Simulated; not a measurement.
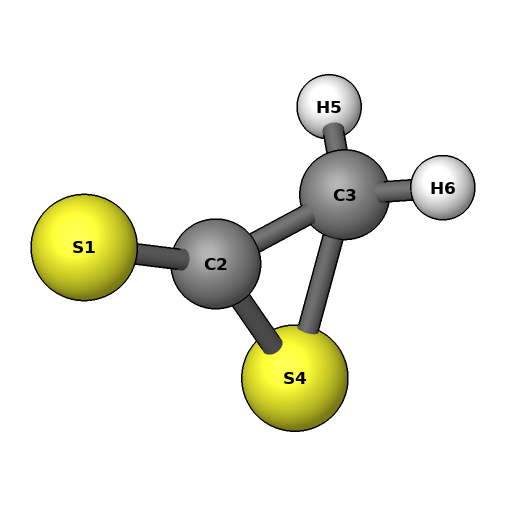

The questions are on Mulliken charges. The computed structure is the end point of a PBE0-D4/def2-TZVP optimisation. No frequency run is at hand to confirm it as a minimum. Method: RKS PBE0-D4/def2-TZVP.

Give the Mulliken charges atom by atom.

```json
{"atom": "S1", "value (e)": "−0.16"}
{"atom": "C2", "value (e)": "−0.01"}
{"atom": "C3", "value (e)": "−0.15"}
{"atom": "S4", "value (e)": "0.01"}
{"atom": "H5", "value (e)": "0.15"}
{"atom": "H6", "value (e)": "0.15"}
```

Mulliken values depend strongly on the basis set and can even reverse the polarity of a bond.

A run of the PBE0-D4/def2-TZVP calculation behind this (6 atoms in its input) took 24 s on 2 threads of Intel Xeon Platinum 8259CL. The host was shared with other jobs. The program was a development build.
